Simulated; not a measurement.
Run report: SiPH6OF, geometry relaxation

- system: SiPH6OF
- method: RKS PBE0-D4/6-31G*

The input holds or restrains some coordinates. It belongs to a series of runs on one base structure; here: pulled along the bonds that form and break, towards end B. Figures and captions count atoms from 1; the log counts them from 0 in places.

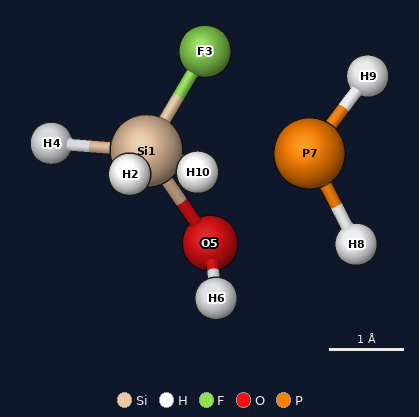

*The structure as given in the input (ball-and-stick view, seen at a tilt; atoms are numbered from 1 in the order of the input).*

The input:
```yaml
crystal:
  periodic: [false, false, false]
  atoms:
    - { symbol: Si, position_ang: [0.0, 0.0, 0.0] }
    - { symbol: H, position_ang: [0.0, 0.0, 1.81] }
    - { symbol: F, position_ang: [1.4994, 0.0, -0.5295] }
    - { symbol: H, position_ang: [-0.6877, 1.1914, -0.4862] }
    - { symbol: O, position_ang: [-0.7913, -1.3709, -0.5594] }
    - { symbol: H, position_ang: [-1.2459, -1.8365, 0.2129] }
    - { symbol: P, position_ang: [1.2944, -1.9656, 0.782] }
    - { symbol: H, position_ang: [0.4981, -3.1353, 0.6631] }
    - { symbol: H, position_ang: [2.4646, -2.108, -0.0096] }
    - { symbol: H, position_ang: [0.522, -0.7926, 1.8858] }
basis:
  gaussian: { orbitals: "6-31G*" }
hamiltonian:
  xc: pbe0
  dispersion: d4
relax:
  f_tol: 0.15
  max_steps: 25
  restrain:
    - { distance: [0, 6], at: 2.18, k: 30.0 }
    - { distance: [9, 1], at: 0.66, k: 30.0 }
    - { distance: [0, 1], at: 2.66, k: 30.0 }
    - { distance: [9, 6], at: 2.62, k: 30.0 }
```

Run on 1 thread of Arm Neoverse V1, 24 GiB of memory available, shared host.

Launch command:
```bash
dft run input.yaml --threads 1 --pin off --max-ram 2048MiB --backend cpu --events-out ev --progress --plain --runs-dir out
```

What the program printed:
```
The last accepted step is kept in [file] (removed where the run ends without a failure and the disk answers)
Engine: dft, aarch64-unknown-linux-gnu
Functional definition: PBE0
  parameter a = 0.25
  parameter kappa = 0.804
  parameter beta = 0.06672455060314922
  exchange = (1 - a)*pbe_x(kappa = kappa, mu = beta*pi^2/3) + a*exact_x
  correlation = pbe_c(beta = beta)
827 factors; integrals over basis functions are off by at most 5.9e-4 eV
mean field evaluation 1: about -22006.2556 eV, gradient 5.4e1 eV
mean field evaluation 2: about -21981.4967 eV, gradient 1.1e2 eV
mean field evaluation 4: about -22011.5068 eV, gradient 8.5e0 eV
mean field evaluation 8: about -22011.7200 eV, gradient 3.3e-1 eV
mean field evaluation 16: about -22011.7204 eV, gradient 3.4e-5 eV
mean field -22011.72042531 eV, -808.9158055502 hartree, gradient 3.4e-5 eV, S^2 0.000000; 0 other end points of the search recorded, 0 dependent functions left out
the calculation of the forces begins
reference -22011.72045214 eV, -808.9158065363 hartree; 26, 26 occupied and 54, 54 virtual orbitals, 827 factors
relax step   1: F+E_penalty+E_count = -22011.90964982 eV  Δ(F+E_penalty+E_count) = +0.000e0 eV  max|allowed force component| = 3.542e0 eV/Å  E_restraint = 23.89300307 eV  max|allowed force component, restraints' pulls added| = 2.583e1 eV/Å  Δτ_max = 0.0000 Å  (29 SCF iters, accepted)
  distance Si 0 - P 6 = 2.4800 Å
  distance H 9 - H 1 = 0.9521 Å
  distance Si 0 - H 1 = 1.8100 Å
  distance H 9 - P 6 = 1.7863 Å
these checks for a lower state are left out or cut short: starts, cluster_reference, orbital_swaps, neighbouring_geometries, increment
827 factors; integrals over basis functions are off by at most 6.5e-4 eV
mean field -22012.00973519 eV, -808.9264374922 hartree, gradient 1.5e-5 eV, S^2 0.000000; 0 other end points of the search recorded, 0 dependent functions left out
[... from here on the field's lines of each further geometry are left out, up to the last ...]
relax step   2: F+E_penalty+E_count = -22012.19836776 eV  Δ(F+E_penalty+E_count) = -2.887e-1 eV  max|allowed force component| = 3.390e0 eV/Å  E_restraint = 10.09698990 eV  max|allowed force component, restraints' pulls added| = 1.665e1 eV/Å  Δτ_max = 0.1947 Å  (37 SCF iters, accepted)
relax step   3: F+E_penalty+E_count = -22012.61910414 eV  Δ(F+E_penalty+E_count) = -4.207e-1 eV  max|allowed force component| = 3.987e0 eV/Å  E_restraint = 2.86582697 eV  max|allowed force component, restraints' pulls added| = 8.592e0 eV/Å  Δτ_max = 0.1947 Å  (34 SCF iters, accepted)
relax step   4: F+E_penalty+E_count = -22014.07651838 eV  Δ(F+E_penalty+E_count) = -1.457e0 eV  max|allowed force component| = 3.269e0 eV/Å  E_restraint = 0.26140509 eV  max|allowed force component, restraints' pulls added| = 2.478e0 eV/Å  Δτ_max = 0.1945 Å  (35 SCF iters, accepted)
relax step   5: F+E_penalty+E_count = -22015.24700417 eV  Δ(F+E_penalty+E_count) = -1.170e0 eV  max|allowed force component| = 2.068e0 eV/Å  E_restraint = 0.06040338 eV  max|allowed force component, restraints' pulls added| = 1.288e0 eV/Å  Δτ_max = 0.1947 Å  (29 SCF iters, accepted)
relax step   6: F+E_penalty+E_count = -22015.88659434 eV  Δ(F+E_penalty+E_count) = -6.396e-1 eV  max|allowed force component| = 1.624e0 eV/Å  E_restraint = 0.10394990 eV  max|allowed force component, restraints' pulls added| = 1.212e0 eV/Å  Δτ_max = 0.1950 Å  (27 SCF iters, accepted)
relax step   7: F+E_penalty+E_count = -22016.30041830 eV  Δ(F+E_penalty+E_count) = -4.138e-1 eV  max|allowed force component| = 1.415e0 eV/Å  E_restraint = 0.09697056 eV  max|allowed force component, restraints' pulls added| = 1.156e0 eV/Å  Δτ_max = 0.2000 Å  (27 SCF iters, accepted)
relax step   8: F+E_penalty+E_count = -22016.65899653 eV  Δ(F+E_penalty+E_count) = -3.586e-1 eV  max|allowed force component| = 1.515e0 eV/Å  E_restraint = 0.07323175 eV  max|allowed force component, restraints' pulls added| = 8.530e-1 eV/Å  Δτ_max = 0.1922 Å  (27 SCF iters, accepted)
relax step   9: F+E_penalty+E_count = -22016.88613596 eV  Δ(F+E_penalty+E_count) = -2.271e-1 eV  max|allowed force component| = 1.003e0 eV/Å  E_restraint = 0.05664489 eV  max|allowed force component, restraints' pulls added| = 7.646e-1 eV/Å  Δτ_max = 0.1998 Å  (28 SCF iters, accepted)
relax step  10: F+E_penalty+E_count = -22017.00888676 eV  Δ(F+E_penalty+E_count) = -1.228e-1 eV  max|allowed force component| = 9.617e-1 eV/Å  E_restraint = 0.05116117 eV  max|allowed force component, restraints' pulls added| = 3.820e-1 eV/Å  Δτ_max = 0.2000 Å  (26 SCF iters, accepted)
relax step  11: F+E_penalty+E_count = -22017.05344769 eV  Δ(F+E_penalty+E_count) = -4.456e-2 eV  max|allowed force component| = 1.128e0 eV/Å  E_restraint = 0.06104513 eV  max|allowed force component, restraints' pulls added| = 8.136e-1 eV/Å  Δτ_max = 0.1952 Å  (27 SCF iters, accepted)
relax step  12: F+E_penalty+E_count = -22017.09387831 eV  Δ(F+E_penalty+E_count) = -4.043e-2 eV  max|allowed force component| = 9.492e-1 eV/Å  E_restraint = 0.06009653 eV  max|allowed force component, restraints' pulls added| = 6.302e-1 eV/Å  Δτ_max = 0.1906 Å  (27 SCF iters, accepted)
relax step  13: F+E_penalty+E_count = -22017.12950479 eV  Δ(F+E_penalty+E_count) = -3.563e-2 eV  max|allowed force component| = 9.365e-1 eV/Å  E_restraint = 0.04829048 eV  max|allowed force component, restraints' pulls added| = 2.814e-1 eV/Å  Δτ_max = 0.1995 Å  (26 SCF iters, accepted)
relax step  14: F+E_penalty+E_count = -22017.12908615 eV  Δ(F+E_penalty+E_count) = +4.186e-4 eV  max|allowed force component| = 1.003e0 eV/Å  E_restraint = 0.04556911 eV  max|allowed force component, restraints' pulls added| = 3.347e-1 eV/Å  Δτ_max = 0.1113 Å  (28 SCF iters, accepted)
the calculation of the forces begins
reference -22016.96103451 eV, -809.1083943859 hartree; 26, 26 occupied and 54, 54 virtual orbitals, 827 factors
relax step  15: F+E_penalty+E_count = -22017.13970295 eV  Δ(F+E_penalty+E_count) = -1.062e-2 eV  max|allowed force component| = 1.015e0 eV/Å  E_restraint = 0.05044767 eV  max|allowed force component, restraints' pulls added| = 1.386e-1 eV/Å  Δτ_max = 0.0336 Å  (29 SCF iters, accepted)
  distance Si 0 - P 6 = 2.2044 Å
  distance H 9 - H 1 = 0.7112 Å
  distance Si 0 - H 1 = 2.6689 Å
  distance H 9 - P 6 = 2.6284 Å
827 factors; integrals over basis functions are off by at most 9.5e-4 eV
mean field evaluation 128: about -22016.9609 eV, gradient 1.5e-1 eV
```

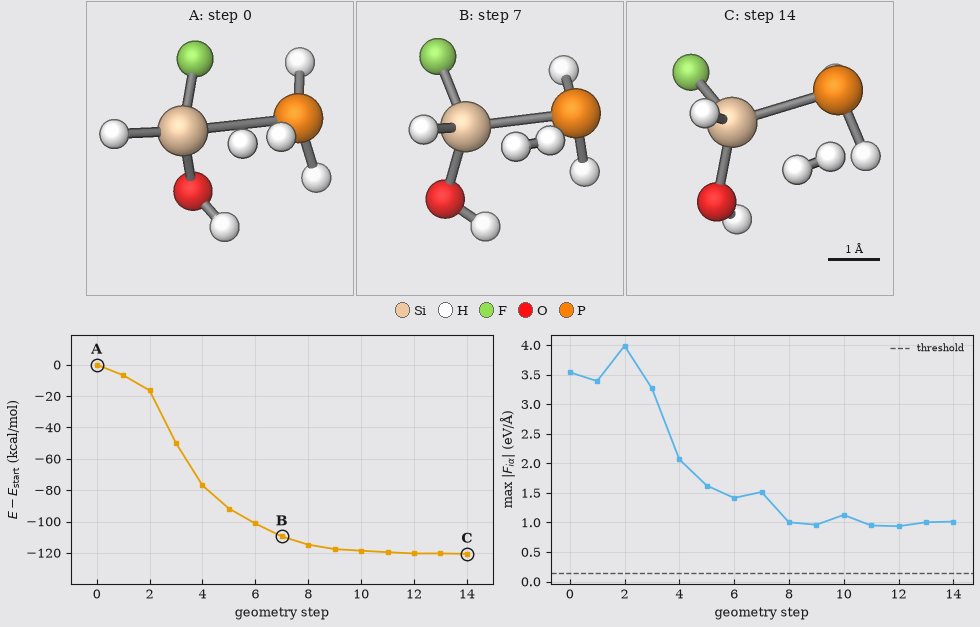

*Frames of the restrained relaxation (ball-and-stick view, seen at a tilt) above the curves, on which the letters mark them (the first geometry is step 0 here and step 1 in the log).*

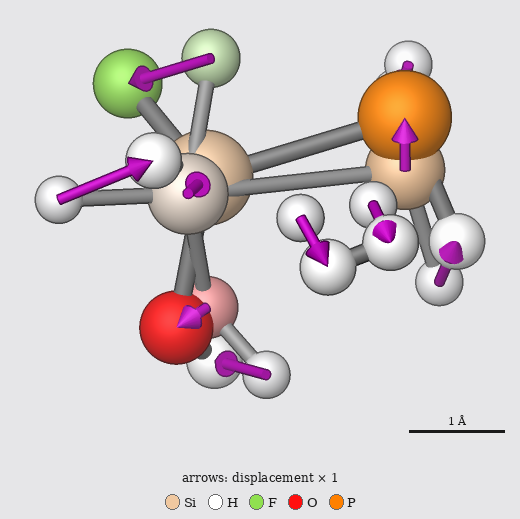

*Start (faint) and end (solid) with the displacements as pink arrows, at true length (ball-and-stick view, seen at a tilt). The two geometries are laid on each other by the best rigid fit.*

The energy falls by 120.6 kcal/mol in 14 geometry steps. Largest force component: 3.5 eV/Å at the start, 1 eV/Å at the end. F3 moves most after the best rigid fit: 1.25 Å. Largest moves by element: F 1.25 Å, H 1.12 Å, P 0.59 Å, Si 0.59 Å, O 0.47 Å. Among the contacts that change: Si1–P7 2.480 → 2.204 Å, H2–H10 0.952 → 0.711 Å, O5–H6 1.010 → 0.966 Å, Si1–O5 1.679 → 1.646 Å. New bonds form: H2–H10 (0.95 → 0.71 Å). Among the angles that change: H4–Si1–P7 176.6° → 113.2°, O5–Si1–P7 72.8° → 115.7°, F3–Si1–P7 67.2° → 104.6°. (Atoms are counted from 1 in the order of the input.)

```
mean field -22016.96100794 eV, -809.1083934094 hartree, gradient 1.1e-5 eV, S^2 0.000000; 1 other end points of the search recorded, 0 dependent functions left out
the calculation of the forces begins
reference -22016.96103451 eV, -809.1083943859 hartree; 26, 26 occupied and 54, 54 virtual orbitals, 827 factors
Total energy: -22017.13972952 eV, -809.1149613064 hartree
Atom 0 at     0.341314    -0.396752    -0.301724 Å, force    -0.249708     0.448028    -0.624288 eV/Å
Atom 1 at    -0.406757    -0.193486     2.252143 Å, force    -1.015406     0.718854    -0.473583 eV/Å
Atom 2 at     1.113587    -0.125795    -1.691467 Å, force    -0.031207    -0.012577    -0.022960 eV/Å
Atom 3 at     0.069858     0.918208     0.312405 Å, force     0.000116     0.003749     0.011736 eV/Å
Atom 4 at    -1.145954    -1.051456    -0.563178 Å, force    -0.074206    -0.099947    -0.020014 eV/Å
Atom 5 at    -1.173274    -1.975565    -0.841977 Å, force     0.000540     0.055556    -0.002789 eV/Å
Atom 6 at     1.735360    -1.633685     0.875606 Å, force     0.548339    -0.507394     0.279893 eV/Å
Atom 7 at     0.766394    -2.567768     1.331453 Å, force     0.038892    -0.010203     0.000045 eV/Å
Atom 8 at     2.168503    -2.433492    -0.219187 Å, force    -0.036509     0.026613     0.012415 eV/Å
Atom 9 at     0.084568    -0.557708     2.615024 Å, force     0.819150    -0.622677     0.839544 eV/Å
Dipole moment:    -0.148951    -0.428768     0.054732 e Å
```

Trajectory as extended XYZ (Å, eV, eV/Å), 11 of the 15 frames kept, from step=1 to step=15:
```
10
Properties=species:S:1:pos:R:3:forces:R:3 step=1 energy=-22011.90965
Si    0.0000    0.0000    0.0000    0.2300  -3.5418   0.7057
H     0.0000    0.0000    1.8100   -0.7109   1.0058  -0.3637
F     1.4994    0.0000   -0.5295    1.0816   3.1020  -1.6442
H    -0.6877    1.1914   -0.4862   -0.0092   0.5825   0.0844
O    -0.7913   -1.3709   -0.5594   -3.3808   0.6103   0.4983
H    -1.2459   -1.8365    0.2129    0.8209   0.7335  -1.7443
P     1.2944   -1.9656    0.7820    0.2367  -1.1513   1.9190
H     0.4981   -3.1353    0.6631    0.7057  -0.2648   0.1140
H     2.4646   -2.1080   -0.0096   -0.1294  -0.4501   0.5266
H     0.5220   -0.7926    1.8858    1.1553  -0.6260  -0.0957
10
Properties=species:S:1:pos:R:3:forces:R:3 step=2 energy=-22012.19837
Si    0.0334   -0.0729   -0.1145    0.1439  -2.7789   0.9566
H     0.0040   -0.0071    2.0005   -0.5946   0.7533   0.3478
F     1.5355    0.0262   -0.5678    1.7350   2.8646  -2.2212
H    -0.6825    1.1886   -0.4843    0.3010  -0.0133   0.2059
O    -0.8328   -1.3889   -0.5853   -3.3903   0.1900  -0.6260
H    -1.2416   -1.8325    0.2023    0.5993   0.3601  -1.2116
P     1.3111   -2.0075    0.6757   -0.4322   0.6183   3.3517
H     0.5031   -3.1486    0.6609    0.4552  -0.8626  -0.5603
H     2.4816   -2.1185   -0.0178    0.7172  -0.9670  -0.8915
H     0.4418   -0.6563    1.9994    0.4654  -0.1644   0.6486
10
Properties=species:S:1:pos:R:3:forces:R:3 step=4 energy=-22014.07652
Si    0.1615   -0.2985   -0.2486    0.0369  -0.3120  -0.2509
H    -0.0695    0.1060    2.3249   -1.9691   2.7515   0.3897
F     1.6143    0.1348   -0.7401    0.6965   1.4628  -1.4524
H    -0.6107    1.0907   -0.4308    0.9551  -1.2997   0.8219
O    -1.0041   -1.3682   -0.6747   -2.0465   0.2160  -0.2016
H    -1.2350   -1.8631    0.1400    0.0998  -0.1352  -0.9276
P     1.3443   -2.0237    0.6032   -0.2719   0.4135   3.2691
H     0.5325   -3.1760    0.6051    0.3252  -0.2125  -0.6248
H     2.5030   -2.1680   -0.1024    0.4469  -0.4996  -1.0722
H     0.3174   -0.4516    2.2925    1.7272  -2.3847   0.0489
10
Properties=species:S:1:pos:R:3:forces:R:3 step=5 energy=-22015.24700
Si    0.2355   -0.4003   -0.2539   -0.7661   1.1627  -1.1771
H    -0.1357    0.1813    2.3485   -1.3514   1.7882   0.0292
F     1.6133    0.1979   -0.8834   -0.2175  -0.1128  -0.7281
H    -0.5146    0.9763   -0.3059    0.7877  -0.9308   0.9029
O    -1.1197   -1.2913   -0.7016    0.0992  -0.2114   0.7523
H    -1.2378   -1.9154    0.0554   -0.1038   0.0878  -1.2077
P     1.3929   -2.0237    0.7149    0.3838  -0.1371   2.0678
H     0.5707   -3.1731    0.5602    0.2543   0.0848  -0.4255
H     2.4712   -2.1913   -0.1631   -0.2442  -0.2099  -0.5379
H     0.2779   -0.3780    2.3979    1.1580  -1.5214   0.3241
10
Properties=species:S:1:pos:R:3:forces:R:3 step=7 energy=-22016.30042
Si    0.2469   -0.4526   -0.2237   -0.4967   1.4149  -1.2016
H    -0.1353    0.2712    2.3175   -0.4548   0.5731   0.0429
F     1.5065    0.1177   -1.0985   -0.6532  -0.4685  -0.3585
H    -0.4095    0.9051    0.0233    0.5391  -0.7116   0.6246
O    -1.1078   -1.2592   -0.8033    0.5208  -0.5215   0.6478
H    -1.2249   -2.0489   -0.2259   -0.0409   0.4269  -0.9683
P     1.4219   -1.9797    0.8816    0.5539  -0.6922   0.6303
H     0.5984   -3.1090    0.5563    0.1310   0.2271   0.0496
H     2.3564   -2.1887   -0.1840   -0.3784   0.0968   0.1252
H     0.3010   -0.2734    2.5259    0.2792  -0.3449   0.4081
10
Properties=species:S:1:pos:R:3:forces:R:3 step=8 energy=-22016.65900
Si    0.2682   -0.4636   -0.2258   -0.1321   1.5152  -0.9971
H    -0.1345    0.2755    2.3065   -0.6480   0.8080  -0.0998
F     1.4218    0.0591   -1.2592   -0.7063  -0.3891   0.0607
H    -0.3420    0.8662    0.1990    0.5860  -0.6686   0.2261
O    -1.0559   -1.2434   -0.8321   -0.1085  -0.5527   0.1677
H    -1.2050   -2.0787   -0.3498    0.0039   0.3060  -0.6312
P     1.4222   -1.9554    0.9382    0.6312  -0.6058   0.3912
H     0.5972   -3.0729    0.5901    0.0301   0.1682   0.0953
H     2.2981   -2.1598   -0.1716   -0.1292   0.0247   0.1509
H     0.2835   -0.2445    2.5738    0.4728  -0.6060   0.6362
10
Properties=species:S:1:pos:R:3:forces:R:3 step=9 energy=-22016.88614
Si    0.2902   -0.4595   -0.2387   -0.4868   0.8251  -1.0028
H    -0.1345    0.2133    2.3130   -0.7707   0.9596  -0.3292
F     1.3211   -0.0033   -1.4053   -0.3457  -0.1787   0.0839
H    -0.2230    0.8534    0.2831    0.3373  -0.4184   0.0720
O    -1.0634   -1.2074   -0.8267   -0.1979  -0.6391   0.2380
H    -1.2538   -2.1242   -0.5382    0.3249   0.7646  -0.3862
P     1.4840   -1.8714    0.9698    0.4792  -0.5697   0.3696
H     0.6045   -2.9718    0.7247    0.0501   0.0908   0.1212
H     2.2820   -2.1638   -0.1666    0.0527  -0.0553  -0.0159
H     0.2465   -0.2827    2.6541    0.5570  -0.7790   0.8493
10
Properties=species:S:1:pos:R:3:forces:R:3 step=11 energy=-22017.05345
Si    0.2983   -0.3981   -0.3002   -0.3955   0.0947  -1.0035
H    -0.2153    0.0342    2.2898   -0.7476   0.8239  -0.4987
F     1.1737   -0.0409   -1.6136   -0.1166   0.0211   0.2399
H    -0.0521    0.8863    0.3462    0.0474  -0.0363  -0.0743
O    -1.1212   -1.1165   -0.7451   -0.1163  -0.6076   0.1500
H    -1.1519   -2.0954   -0.7250    0.1177   0.8136  -0.0981
P     1.5718   -1.7208    0.9208    0.6888  -1.1277   0.1623
H     0.6553   -2.8327    1.0808    0.2334   0.5394  -0.0394
H     2.2478   -2.3241   -0.1990   -0.2351   0.2008   0.2521
H     0.1472   -0.4094    2.7145    0.5239  -0.7221   0.9097
10
Properties=species:S:1:pos:R:3:forces:R:3 step=12 energy=-22017.09388
Si    0.3297   -0.4188   -0.3131   -0.6537   0.5461  -0.3306
H    -0.2657   -0.0545    2.2683   -0.7805   0.8027  -0.5374
F     1.1401   -0.0473   -1.6447    0.2193  -0.0184  -0.2431
H     0.0069    0.8652    0.3433   -0.0113   0.0287  -0.0353
O    -1.1271   -1.0974   -0.6987    0.1021  -0.6302   0.1087
H    -1.1325   -2.0715   -0.7570   -0.0249   0.5662  -0.0669
P     1.6542   -1.6825    0.9202    0.2782  -0.9492  -0.0667
H     0.6389   -2.6812    1.1954    0.4530   0.3348  -0.1037
H     2.1922   -2.3500   -0.2382   -0.1589   0.0340   0.3485
H     0.1169   -0.4795    2.6935    0.5765  -0.7147   0.9265
10
Properties=species:S:1:pos:R:3:forces:R:3 step=14 energy=-22017.12909
Si    0.3479   -0.4101   -0.3076   -0.1241   0.7017  -0.4753
H    -0.3887   -0.1661    2.2450   -1.0034   0.8638  -0.5337
F     1.0980   -0.1159   -1.7061   -0.0135  -0.1131   0.0522
H     0.0733    0.8959    0.3175    0.0254   0.0822   0.0253
O    -1.1397   -1.0515   -0.5438   -0.2953  -0.2506  -0.1393
H    -1.1736   -1.9602   -0.8667   -0.0415   0.0031  -0.0018
P     1.7358   -1.6358    0.8865    0.6353  -0.4614   0.1730
H     0.7823   -2.5777    1.3556   -0.0064  -0.0050  -0.0469
H     2.1579   -2.4214   -0.2215    0.0183  -0.0543   0.0394
H     0.0606   -0.5748    2.6103    0.8052  -0.7665   0.9072
10
Properties=species:S:1:pos:R:3:forces:R:3 step=15 energy=-22017.13970
Si    0.3413   -0.3968   -0.3017   -0.2497   0.4480  -0.6243
H    -0.4068   -0.1935    2.2521   -1.0154   0.7189  -0.4736
F     1.1136   -0.1258   -1.6915   -0.0312  -0.0126  -0.0230
H     0.0699    0.9182    0.3124    0.0001   0.0037   0.0117
O    -1.1460   -1.0515   -0.5632   -0.0742  -0.0999  -0.0200
H    -1.1733   -1.9756   -0.8420    0.0005   0.0556  -0.0028
P     1.7354   -1.6337    0.8756    0.5483  -0.5074   0.2799
H     0.7664   -2.5678    1.3315    0.0389  -0.0102   0.0000
H     2.1685   -2.4335   -0.2192   -0.0365   0.0266   0.0124
H     0.0846   -0.5577    2.6150    0.8192  -0.6227   0.8395
```

Results in brief:

| quantity | value |
| --- | --- |
| outcome | converged under the restraints of the input |
| total energy | −22017.1397 eV |
| mean-field energy | −22016.9610 eV |
| largest force (length of the vector) at the end, held atoms and coordinates included | 1.331 eV/Å |
| wall time | 67 s |
| peak memory | 0.16 GiB |
